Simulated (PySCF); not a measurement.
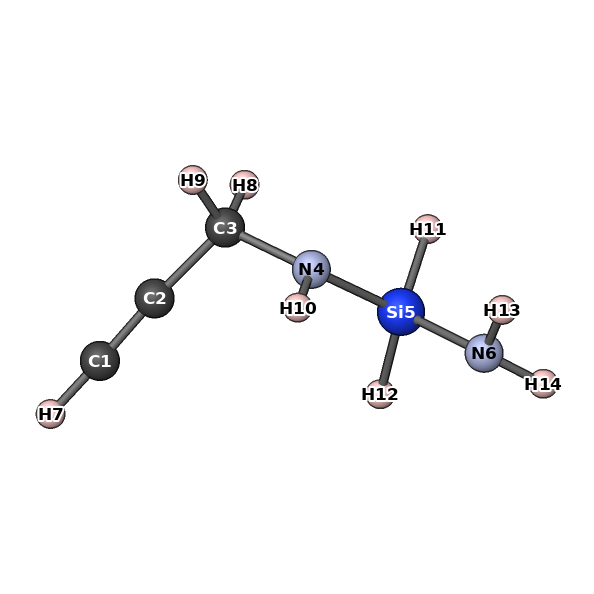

The questions are on Mulliken charges. The computed structure is the end point of a GFN2-xTB optimisation. No frequency run is at hand to confirm it as a minimum. Method: PBE0/pcSseg-1, gas phase (PySCF 2.14.0).

List the Mulliken charges.

```
atom  value (e)
  C1      −0.33
  C2       0.10
  C3       0.04
  N4      −0.66
 Si5       0.84
  N6      −0.63
  H7       0.05
  H8       0.15
  H9       0.15
 H10       0.19
 H11      −0.15
 H12      −0.13
 H13       0.19
 H14       0.19
```

Mulliken values depend strongly on the basis set and can even reverse the polarity of a bond. The geometry is semi-empirical. Around Si such bond lengths and angles can be off by a tenth of an ångström or more and by several degrees, and values that hang on the shape move with them.

Timing: the PBE0/pcSseg-1 NMR shielding run behind this (14 atoms in its input) took 30 s (wall time) on one thread of Arm Neoverse N1, with a peak memory of 0.71 GiB. The host was shared, so the time is rough.
